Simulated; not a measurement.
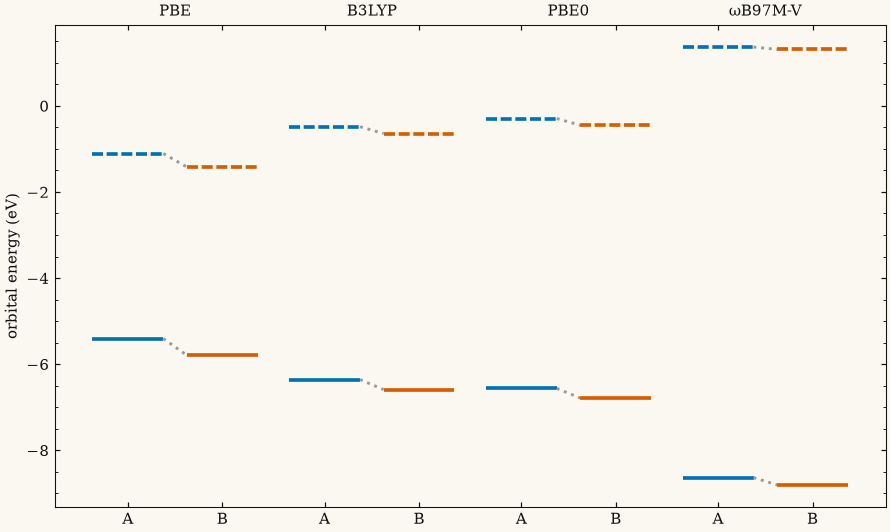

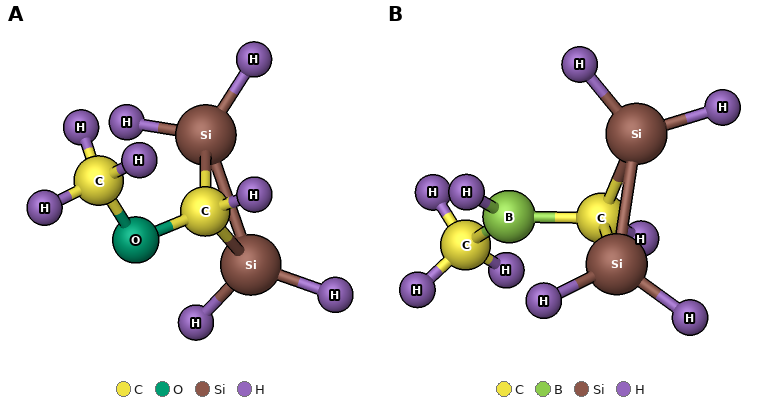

One change: A, C₂H₈OSi₂ (SMILES COC1[SiH2][SiH2]1), becomes B, C₂H₉BSi₂ (SMILES CBC1[SiH2][SiH2]1). CH₃O (bound through O) on C is replaced by CH₄B (bound through B). HOMO (solid) and LUMO (dashed) computed in def2-TZVPP at PBE0-D4/def2-TZVP geometries, both minima by their frequencies, gas phase. Empty levels above zero depend strongly on the basis.

What does the change do to HOMO and LUMO?

PBE: the HOMO falls by 0.39 eV, the LUMO falls by 0.31 eV, and the separation goes from 4.30 to 4.37 eV. B3LYP: the HOMO falls by 0.23 eV, the LUMO falls by 0.16 eV, and the separation goes from 5.87 to 5.95 eV. PBE0: the HOMO falls by 0.22 eV, the LUMO falls by 0.16 eV, and the separation goes from 6.27 to 6.34 eV. ωB97M-V: the HOMO falls by 0.17 eV, the LUMO falls by 0.05 eV, and the separation goes from 10.00 to 10.12 eV.

Do the functionals agree on the effect?

They agree on the direction for both levels; the HOMO shift lies between −0.39 and −0.17 eV and the LUMO shift between −0.31 and −0.05 eV, while the separations themselves differ by up to 5.7 eV between functionals.

Note: one conformer of each flexible molecule.
